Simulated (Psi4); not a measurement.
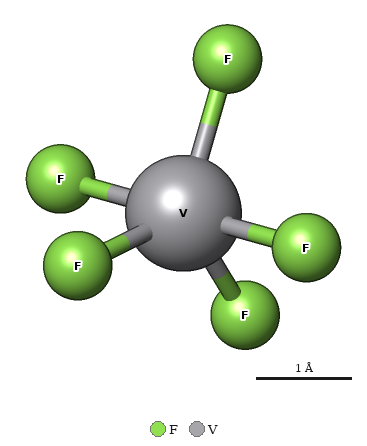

Fig. 1: The input geometry (ball-and-stick view, seen at a tilt). Sticks mark near contacts. Bond lengths as drawn: F–V 1.70 to 1.73 Å.

## Single-point calculation, with input and output: VF$_{5}$ (part 1 of 2)

VF$_{5}$, multiplicity 3, SMILES [F][V]([F])([F])([F])[F], computed with OMP2/6-31G*, UHF (Psi4 1.11).

The run did not end well. The geometry is that of the parent species in another charge or spin state. The geometry comes from this level: PBE0-D4/def2-TZVP.

## Input (run.py)
```python
import psi4

psi4.set_memory(2200000000)
psi4.set_num_threads(1)
psi4.set_output_file('f5v.out', False)

molecule = psi4.geometry("""
0 3
F     -1.23036289    -2.35973881     1.91262961
V     -0.00001890     0.00003779     0.00001890
F      2.89398328    -1.36271930     0.18080900
F     -2.02389668    -0.83966201    -2.33747783
F      1.23066524     2.35905850    -1.91329101
F     -0.87035116     2.20302382     2.15729245
units bohr
symmetry c1
no_reorient
no_com
""")

psi4.set_options({
    'basis': '6-31G*',
    'reference': 'uhf',
    'puream': True,
    'e_convergence': 1e-09,
    'd_convergence': 1e-06,
    'scf_type': 'pk',
    'num_frozen_docc': 10,
    'maxiter': 150,
    'guess': 'sap',
    'orbital_optimizer_package': 'ooo',
})

E, wfn = psi4.energy('omp2', return_wfn=True)
print('E =', round(E, 9))
```

Run on 1 thread of AMD EPYC (Zen 3), 176 GiB of memory available, shared host.

Launched with:
```bash
python run.py
```

## Output
```
Psi4 1.11 release

   => Loading Basis Set <=

    Name: 6-31G*
    Role: ORBITAL
    Keyword: BASIS

         ---------------------------------------------------------
                                   SCF
                              UHF Reference
                        1 Threads,   2098 MiB Core
         ---------------------------------------------------------

  ==> Geometry <==

    Molecular point group: c1
    Full point group: C1

    Geometry (in Bohr), charge = 0, multiplicity = 3:

       Center              X                  Y                   Z               Mass
    ------------   -----------------  -----------------  -----------------  -----------------
         F           -1.230362890000    -2.359738810000     1.912629610000    18.998403162730
         V           -0.000018900000     0.000037790000     0.000018900000    50.943957040000
         F            2.893983280000    -1.362719300000     0.180809000000    18.998403162730
         F           -2.023896680000    -0.839662010000    -2.337477830000    18.998403162730
         F            1.230665240000     2.359058500000    -1.913291010000    18.998403162730
         F           -0.870351160000     2.203023820000     2.157292450000    18.998403162730

  Running in c1 symmetry.

  Rotational constants: A =      0.10290  B =      0.08593  C =      0.08592 [cm^-1]
  Rotational constants: A =   3084.77701  B =   2576.13228  C =   2575.68944 [MHz]
  Nuclear repulsion =  482.341107184706630

  Charge       = 0
  Multiplicity = 3
  Electrons    = 68
  Nalpha       = 35
  Nbeta        = 33

  ==> Algorithm <==

  SCF Algorithm Type is PK.
  DIIS enabled.
  MOM disabled.
  Fractional occupation disabled.
  Guess Type is SAP.
  Energy threshold   = 1.00e-09
  Density threshold  = 1.00e-06
  Integral threshold = 1.00e-12

  ==> Primary Basis <==

  Basis Set: 6-31G*
    Blend: 6-31G*
    Number of shells: 42
    Number of basis functions: 104
    Number of Cartesian functions: 114
    Spherical Harmonics?: true
    Max angular momentum: 3

  ==> Integral Setup <==

  Using in-core PK algorithm.
   Calculation information:
      Number of atoms:                   6
      Number of AO shells:              42
      Number of primitives:            118
      Number of atomic orbitals:       114
      Number of basis functions:       104

      Integral cutoff                 1.00e-12
      Number of threads:                 1

  Performing in-core PK
  Using 29817060 doubles for integral storage.
  We computed 347089 shell quartets total.
  Whereas there are 408156 unique shell quartets.

  ==> DiskJK: Disk-Based J/K Matrices <==

    J tasked:                  Yes
    K tasked:                  Yes
    wK tasked:                  No
    Memory [MiB]:             1573
    Schwarz Cutoff:          1E-12

  Minimum eigenvalue in the overlap matrix is 2.3555226066E-02.
  Reciprocal condition number of the overlap matrix is 7.3020106574E-03.
    Using symmetric orthogonalization.

  ==> Pre-Iterations <==

  ==> SAP guess <==

   => Molecular Quadrature <=

    Radial Scheme          =       TREUTLER
    Pruning Scheme         =           NONE
    Nuclear Scheme         =       TREUTLER

    Blocking Scheme        =         OCTREE
    BS radius alpha        =              1
    Pruning alpha          =              1
    Radial Points          =             75
    Spherical Points       =            302
    Total Points           =         131177
    Total Blocks           =           1055
    Max Points             =            256
    Max Functions          =            100
    Weights Tolerance      =       1.00E-15

   -------------------------------------------------------
    Irrep   Nso     Nmo     Nalpha   Nbeta   Ndocc  Nsocc
   -------------------------------------------------------
     A        104     104      35      33      33       2
   -------------------------------------------------------
    Total     104     104      35      33      33       2
   -------------------------------------------------------

  ==> Iterations <==

                        Total Energy        Delta E     RMS |[F,P]|

   @UHF iter   1: -1439.03143349592165   -1.43903e+03   1.36824e-02 ADIIS+DIIS
   @UHF iter   2: -1439.59665061307987   -5.65217e-01   9.05167e-03 EDIIS+DIIS
   @UHF iter   3: -1439.89916140964124   -3.02511e-01   1.50833e-03 ADIIS+DIIS
   @UHF iter   4: -1439.91101258137451   -1.18512e-02   8.31882e-04 ADIIS+DIIS
   @UHF iter   5: -1439.91486966738512   -3.85709e-03   2.49479e-04 ADIIS+DIIS
   @UHF iter   6: -1439.91633606474352   -1.46640e-03   1.86097e-04 ADIIS+DIIS
   @UHF iter   7: -1439.91746251884342   -1.12645e-03   1.73487e-04 ADIIS+DIIS
   @UHF iter   8: -1439.91837734766204   -9.14829e-04   1.70775e-04 ADIIS+DIIS
   @UHF iter   9: -1439.91900439840310   -6.27051e-04   1.82384e-04 ADIIS+DIIS
   @UHF iter  10: -1439.91900439840310    0.00000e+00   1.79414e-04 ADIIS+DIIS
[... 111 lines of further cycles ...]
   @UHF iter 122: -1439.95604385710067   -1.38436e-07   1.14144e-06 DIIS
   @UHF iter 123: -1439.95604389315213   -3.60515e-08   6.13296e-07 DIIS
   @UHF iter 124: -1439.95604390192602   -8.77390e-09   3.57943e-07 DIIS
   @UHF iter 125: -1439.95604390561766   -3.69164e-09   2.82564e-07 DIIS
   @UHF iter 126: -1439.95604390815151   -2.53385e-09   2.48437e-07 DIIS
   @UHF iter 127: -1439.95604391125426   -3.10274e-09   2.04603e-07 DIIS
   @UHF iter 128: -1439.95604391436291   -3.10865e-09   1.59824e-07 DIIS
   @UHF iter 129: -1439.95604391774395   -3.38105e-09   9.11749e-08 DIIS
   @UHF iter 130: -1439.95604391878760   -1.04365e-09   4.94328e-08 DIIS
   @UHF iter 131: -1439.95604391895404   -1.66438e-10   2.90332e-08 Converged
  Energy and wave function converged.

  ==> Post-Iterations <==

   @Spin Contamination Metric:   1.466436314E-02
   @S^2 Expected:                2.000000000E+00
   @S^2 Observed:                2.014664363E+00
   @S   Expected:                1.000000000E+00
   @S   Observed:                1.000000000E+00

    Orbital Energies [Eh]
    ---------------------

    Alpha Occupied:

       1A   -201.838220     2A    -26.645127     3A    -26.301237
       4A    -26.301170     5A    -26.276936     6A    -26.276931
       7A    -24.264219     8A    -20.412962     9A    -20.411598
      10A    -20.411192    11A     -3.500802    12A     -2.374336
      13A     -2.352803    14A     -2.312023    15A     -1.909998
      16A     -1.573835    17A     -1.560768    18A     -1.555419
      19A     -1.537440    20A     -1.082825    21A     -0.995325
      22A     -0.971344    23A     -0.780133    24A     -0.724680
      25A     -0.714591    26A     -0.696544    27A     -0.690051
      28A     -0.670189    29A     -0.653401    30A     -0.647735
      31A     -0.639101    32A     -0.616337    33A     -0.608187
      34A     -0.599370    35A     -0.587946

    Alpha Virtual:

      36A      0.031067    37A      0.032419    38A      0.048554
      39A      0.058898    40A      0.100991    41A      0.114025
      42A      0.115558    43A      0.166828    44A      0.343692
      45A      0.415824    46A      0.437063    47A      0.468068
      48A      1.057098    49A      1.190910    50A      1.195894
      51A      1.211415    52A      1.323830    53A      1.339775
      54A      1.342353    55A      1.448648    56A      1.470483
      57A      1.492505    58A      1.500427    59A      1.518467
      60A      1.539533    61A      1.602821    62A      1.618964
      63A      1.650428    64A      1.670030    65A      1.681785
      66A      1.686543    67A      1.708171    68A      1.732988
      69A      1.780026    70A      1.787263    71A      1.841580
      72A      1.878425    73A      1.906043    74A      1.937017
      75A      1.967177    76A      2.003417    77A      2.024342
      78A      2.078236    79A      2.082651    80A      2.087971
      81A      2.119459    82A      2.135539    83A      2.136753
      84A      2.146801    85A      2.171589    86A      2.190000
      87A      2.201616    88A      2.210459    89A      2.234587
      90A      2.285599    91A      2.379032    92A      2.400018
      93A      2.462319    94A      2.481899    95A      2.524133
      96A      2.629102    97A      2.675495    98A      2.873889
      99A      2.940361   100A      2.972114   101A      2.984916
     102A      2.991332   103A      3.014067   104A      3.885564

    Beta Occupied:

       1A   -201.838132     2A    -26.595188     3A    -26.303264
       4A    -26.303196     5A    -26.270636     6A    -26.270631
       7A    -24.239763     8A    -20.406564     9A    -20.378278
      10A    -20.378002    11A     -3.423486    12A     -2.293163
      13A     -2.244634    14A     -2.225902    15A     -1.724555
      16A     -1.573750    17A     -1.560865    18A     -1.546461
      19A     -1.515340    20A     -0.941655    21A     -0.918381
      22A     -0.717370    23A     -0.710196    24A     -0.697391
      25A     -0.696080    26A     -0.682835    27A     -0.666439
      28A     -0.652562    29A     -0.620695    30A     -0.616011
      31A     -0.602193    32A     -0.596470    33A     -0.587520

    Beta Virtual:

      34A     -0.172497    35A      0.061121    36A      0.061238
      37A      0.064744    38A      0.082931    39A      0.101175
      40A      0.112390    41A      0.114975    42A      0.122957
      43A      0.189138    44A      0.357615    45A      0.421716
      46A      0.445360    47A      0.493858    48A      1.201279
      49A      1.208018    50A      1.215308    51A      1.225190
      52A      1.354839    53A      1.368765    54A      1.457050
      55A      1.466492    56A      1.470491    57A      1.502704
      58A      1.507772    59A      1.522797    60A      1.541183
      61A      1.608820    62A      1.664151    63A      1.667498
      64A      1.674852    65A      1.696635    66A      1.708659
      67A      1.714724    68A      1.736270    69A      1.817082
      70A      1.823354    71A      1.882188    72A      1.907619
      73A      1.913877    74A      1.984957    75A      1.998651
      76A      2.020707    77A      2.045808    78A      2.081391
      79A      2.087545    80A      2.101798    81A      2.120511
      82A      2.137826    83A      2.146755    84A      2.151090
      85A      2.195128    86A      2.200752    87A      2.203346
      88A      2.216552    89A      2.240261    90A      2.286149
      91A      2.383517    92A      2.408032    93A      2.483236
      94A      2.510083    95A      2.531185    96A      2.631780
      97A      2.683190    98A      2.937094    99A      2.980438
     100A      2.991293   101A      2.991337   102A      3.009883
     103A      3.028214   104A      3.897132

    Final Occupation by Irrep:
              A
    DOCC [    33 ]
    SOCC [     2 ]
    NA   [    35 ]
    NB   [    33 ]

  @UHF Final Energy: -1439.95604391894540

   => Energetics <=

    Nuclear Repulsion Energy =            482.3411071847066296
    One-Electron Energy =               -2948.3019173988768671
    Two-Electron Energy =                1026.0047662952247265
    Total Energy =                      -1439.9560439189453973

  UHF NO Occupations:
  HONO-2 :   33  A 1.9977932
  HONO-1 :   34  A 1.0000000
  HONO-0 :   35  A 1.0000000
  LUNO+0 :   36  A 0.0022068
  LUNO+1 :   37  A 0.0011434
  LUNO+2 :   38  A 0.0011336
  LUNO+3 :   39  A 0.0009921

Computation Completed

Properties will be evaluated at   0.000000,   0.000000,   0.000000 [a0]

Properties computed using the SCF density matrix

 Multipole Moments:
```

Time and hardware: the Psi4 run behind this (6 atoms in its input) lasted 14 min of wall time on one thread of AMD EPYC 7R43 (Zen 3). The machine was shared, so the time is rough.
